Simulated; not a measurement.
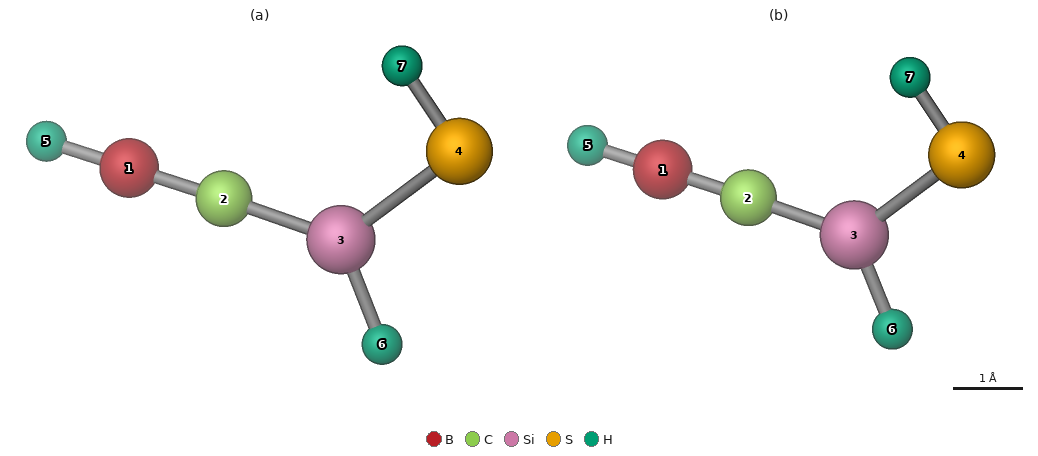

The structure of CH3BSSi before (left) and after (right) a relaxation, at one scale.

Style: ball-and-stick. Shown at a tilt.



Computed with RKS PBE-D4/def2-SVP. (force threshold 0.03 eV/Å; at most 250 steps)

**Summarise the run.**

H5 moves most after the best rigid fit: 0.34 Å. By element the largest moves are H 0.34 Å, S 0.27 Å, B 0.22 Å, Si 0.11 Å, C 0.09 Å. Near-neighbour distances that change, for instance: Si3–S4 2.348 → 2.128 Å, C2–Si3 1.872 → 1.695 Å, Si3–H6 1.656 → 1.496 Å, S4–H7 1.507 → 1.365 Å. The energy falls by 39.4 kcal/mol in 5 geometry steps. The largest force component goes from 2.6 to 0.022 eV/Å. The run took 9 s on 2 threads of Arm Neoverse V1, with other jobs on the host.
